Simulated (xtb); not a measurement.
# GFN2-xTB run of C2H3BrF2 (SMILES FCC(F)Br)

What is the solvation energy at fixed shape (ALPB, octanol) of C2H3BrF2 at GFN2-xTB? 

The results are computed with xtb 6.7.1 later snapshot.

### 1 The molecule

C2H3BrF2 has 8 atoms, charge 0, and is taken as a singlet. As SMILES, `FCC(F)Br`. Geometry: relaxed at PBE0-D4/def2-TZVP. This is one conformer, not always the lowest.

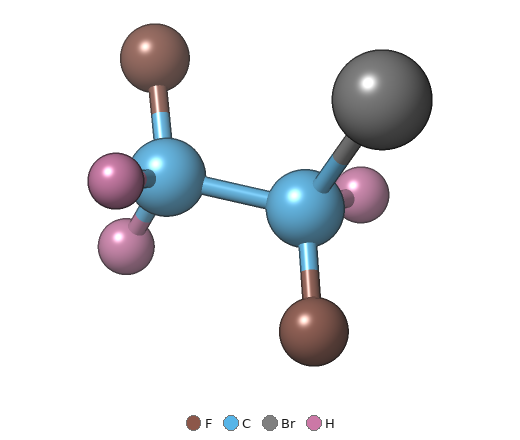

The structure, seen from a chosen angle (fluorine brown, carbon blue, bromine grey, hydrogen pink).

### 2 Energy and one-electron properties at GFN2-xTB

The input, struc.xyz:

```xyz
8

F     -1.19400000     1.30150000    -0.20110000
C     -0.19430000     0.63500000     0.45480000
C      0.11870000    -0.65530000    -0.26440000
F      1.00320000    -1.35660000     0.48960000
Br     0.87990000    -0.32130000    -2.01490000
H     -0.53670000     0.38900000     1.46560000
H      0.69450000     1.26830000     0.50780000
H     -0.77130000    -1.26060000    -0.43750000
```

Started as:

```console
$ xtb struc.xyz --uhf 0 --esp > struc.out 2> xtb.err
```

The log of the run:

```text
* xtb version 6.7.1
[...]
          :  # basis functions                  29          :
[...]
          :  # electrons                        32          :
[...]
          :  Hamiltonian                  GFN2-xTB          :
[...]
          :  net charge                          0          :
          :  unpaired electrons                  0          :
[...]
   *** convergence criteria satisfied after 12 iterations ***
[...]
         ::                     SUMMARY                     ::
         :::::::::::::::::::::::::::::::::::::::::::::::::::::
         :: total energy             -19.345267477470 Eh    ::
         :: gradient norm              0.013867636086 Eh/a0 ::
         :: HOMO-LUMO gap              5.091131847856 eV    ::
         ::.................................................::
         :: SCC energy               -19.432478461520 Eh    ::
         :: -> isotropic ES            0.029576538668 Eh    ::
         :: -> anisotropic ES          0.002576916488 Eh    ::
         :: -> anisotropic XC         -0.010994690214 Eh    ::
         :: -> dispersion             -0.004054955265 Eh    ::
         :: repulsion energy           0.087210984051 Eh    ::
         :: add. restraining           0.000000000000 Eh    ::
         :: total charge              -0.000000000000 e     ::
         :::::::::::::::::::::::::::::::::::::::::::::::::::::
[...]
        16        2.0000           -0.4368082             -11.8862 (HOMO)
        17                         -0.2497126              -6.7950 (LUMO)
[...]
     #   Z          covCN         q      C6AA      α(0)
     1   9          0.785    -0.227    11.516     4.009
     2   6          3.682     0.107    19.016     6.245
     3   6          3.601     0.204    17.875     6.115
     4   9          0.840    -0.215    11.390     3.987
     5  35          1.043    -0.115   188.197    22.119
     6   1          0.924     0.077     2.015     2.220
     7   1          0.924     0.085     1.924     2.169
     8   1          0.926     0.084     1.941     2.178
[...]
     #   Z sym  total        # sym  WBO       # sym  WBO       # sym  WBO
 ---------------------------------------------------------------------------
     1   9      1.022 --     2      0.958
     2   6      3.906 --     3      0.995     7      0.964     6      0.959
                             1      0.958
     3   6      3.897 --     2      0.995     4      0.967     8      0.959
                             5      0.954
     4   9      1.061 --     3      0.967
     5  35      1.045 --     3      0.954
     6   1      0.994 --     2      0.959
     7   1      0.993 --     2      0.964
     8   1      0.993 --     3      0.959
 ---------------------------------------------------------------------------
[...]
molecular dipole:
                 x           y           z       tot (Debye)
 q only:       -0.169       0.001       0.540
   full:       -0.424      -0.179       1.198       3.261
molecular quadrupole (traceless):
[...]
          | TOTAL ENERGY              -19.345267477470 Eh   |
          | GRADIENT NORM               0.013867636086 Eh/α |
          | HOMO-LUMO GAP               5.091131847856 eV   |
           -------------------------------------------------
[...]
```

Standard error:

```text
normal termination of xtb
```

Wall time 0.41 s (1 thread of Arm Neoverse V2, shared host).

Atomic charges (e):

| atom | Mulliken |
| --- | --- |
| F1 | -0.227 |
| C2 | +0.107 |
| C3 | +0.204 |
| F4 | -0.215 |
| Br5 | -0.115 |
| H6 | +0.077 |
| H7 | +0.085 |
| H8 | +0.084 |

### 3 Energy and one-electron properties at GFN2-xTB (ALPB octanol)

struc.xyz, as its differences from that of step 2:

```diff
@@ -1,3 +1,3 @@
 8
-
+start
 F     -1.19400000     1.30150000    -0.20110000
```

Started as:

```console
$ xtb struc.xyz --esp --gfn 2 --alpb octanol --chrg 0 | tee struc.out
```

The log of the run:

```text
* xtb version 6.7.1
[...]
      * Solvation model:               ALPB
        Solvent                        octanol
[...]
        Solvent mass                       1.3023E+02 g/mol
[...]
          :  # basis functions                  29          :
[...]
          :  # electrons                        32          :
[...]
          :  Hamiltonian                  GFN2-xTB          :
[...]
          :  net charge                          0          :
          :  unpaired electrons                  0          :
[...]
   *** convergence criteria satisfied after 12 iterations ***
[...]
         ::                     SUMMARY                     ::
         :::::::::::::::::::::::::::::::::::::::::::::::::::::
         :: total energy             -19.351155041924 Eh    ::
         :: w/o Gsasa/hb/shift       -19.348338414512 Eh    ::
         :: gradient norm              0.014015296749 Eh/a0 ::
         :: HOMO-LUMO gap              5.161462310983 eV    ::
         ::.................................................::
         :: SCC energy               -19.438366025974 Eh    ::
         :: -> isotropic ES            0.033614376307 Eh    ::
         :: -> anisotropic ES          0.002891588884 Eh    ::
         :: -> anisotropic XC         -0.009629325023 Eh    ::
         :: -> dispersion             -0.003993232055 Eh    ::
         :: -> Gsolv                  -0.006590750496 Eh    ::
         ::    -> Gelec               -0.003774123085 Eh    ::
         ::    -> Gsasa               -0.003756391934 Eh    ::
         ::    -> Ghb                 -0.001399904854 Eh    ::
         ::    -> Gshift               0.002339669376 Eh    ::
[...]
        16        2.0000           -0.4355192             -11.8511 (HOMO)
        17                         -0.2458389              -6.6896 (LUMO)
[...]
     #   Z          covCN         q      C6AA      α(0)
     1   9          0.785    -0.245    11.714     4.043
     2   6          3.682     0.095    19.201     6.275
     3   6          3.601     0.205    17.866     6.113
     4   9          0.840    -0.226    11.502     4.007
     5  35          1.043    -0.140   188.907    22.161
     6   1          0.924     0.101     1.775     2.084
     7   1          0.924     0.104     1.751     2.070
     8   1          0.926     0.106     1.729     2.056
[...]
     #   Z sym  total        # sym  WBO       # sym  WBO       # sym  WBO
 ---------------------------------------------------------------------------
     1   9      1.009 --     2      0.947
     2   6      3.889 --     3      0.996     7      0.961     6      0.954
                             1      0.947
     3   6      3.883 --     2      0.996     4      0.961     8      0.953
                             5      0.951
     4   9      1.053 --     3      0.961
     5  35      1.045 --     3      0.951
     6   1      0.990 --     2      0.954
     7   1      0.989 --     2      0.961
     8   1      0.989 --     3      0.953
 ---------------------------------------------------------------------------
[...]
molecular dipole:
                 x           y           z       tot (Debye)
 q only:       -0.218      -0.008       0.690
   full:       -0.435      -0.181       1.256       3.409
molecular quadrupole (traceless):
[...]
          | TOTAL ENERGY              -19.351155041924 Eh   |
          | GRADIENT NORM               0.014015296749 Eh/α |
          | HOMO-LUMO GAP               5.161462310983 eV   |
           -------------------------------------------------
[...]
```

Standard error:

```text
normal termination of xtb
```

Wall time 0.41 s (1 thread of Arm Neoverse V2, shared host).

Atomic charges (e):

| atom | Mulliken |
| --- | --- |
| F1 | -0.245 |
| C2 | +0.095 |
| C3 | +0.205 |
| F4 | -0.226 |
| Br5 | -0.140 |
| H6 | +0.101 |
| H7 | +0.104 |
| H8 | +0.106 |

### 4 What came out

At GFN2-xTB:

| quantity | value |
| --- | --- |
| gas phase: total energy | -19.34527 Eh |
| gas phase: dipole moment | 3.26 D |
| gas phase: HOMO energy | -11.89 eV |
| gas phase: LUMO energy | -6.79 eV |
| gas phase: HOMO–LUMO gap | 5.09 eV |
| gas phase: dispersion energy | -10.65 kJ/mol |
| gas phase: mean polarisability (D4 model) | 49.0 bohr³ |
| ALPB, octanol: total energy | -19.35116 Eh |
| ALPB, octanol: dipole moment | 3.41 D |
| ALPB, octanol: HOMO energy | -11.85 eV |
| ALPB, octanol: LUMO energy | -6.69 eV |
| ALPB, octanol: HOMO–LUMO gap | 5.16 eV |
| ALPB, octanol: dispersion energy | -10.48 kJ/mol |
| ALPB, octanol: solvent term in the energy | -17.3 kJ/mol |
| ALPB, octanol: mean polarisability (D4 model) | 48.8 bohr³ |
| energy change from gas to solvent at fixed shape | -0.160 eV |

What this shows: The solvent model (ALPB, octanol) lowers the energy by 0.16 eV (−3.7 kcal/mol) at the same shape. Mulliken charges (gas phase) run from -0.23 on F1 to +0.20 on C3.
